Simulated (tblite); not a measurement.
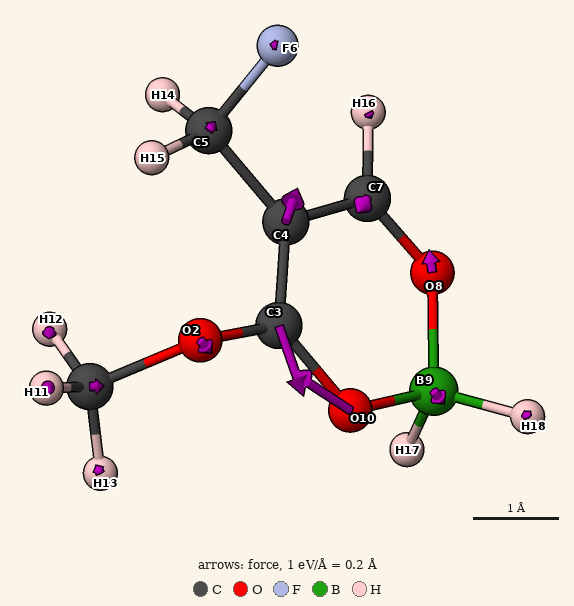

Starting geometry of C5H8BFO3 with the computed forces as purple arrows. The picture is a ball-and-stick view, seen at a tilt.

All numbers below come from GFN2-xTB geometry optimisation, gas phase (tblite 0.8.0). 

**What follows when this structure is relaxed?**

It isn't relaxed: the largest force vector, on an O atom, is 5.13 eV/Å. The final displacements have little in common with the starting forces (cosine between the two patterns 0.12). The atom that moves furthest after the best rigid fit is an H atom (1.87 Å). By element the largest moves are H 1.87 Å, O 0.82 Å, F 0.64 Å, C 0.60 Å, B 0.42 Å. Among the contacts that change: C–O 1.390 → 1.259 Å, B–O 1.468 → 1.558 Å, C–C 1.335 → 1.419 Å, C–C 1.462 → 1.384 Å. Among the angles between lasting bonds that change: H–B–H 108.8° → 116.1°, O–C–H 121.4° → 115.3°, O–B–H 112.2° → 106.9°. Among other motions, torsion angles change about C–O by about 85°, C–C by about 30°. The energy falls by 134.6 kJ/mol in 216 geometry steps. Cost: 1.2 s on 1 thread of Arm Neoverse V2, with other jobs on the host.
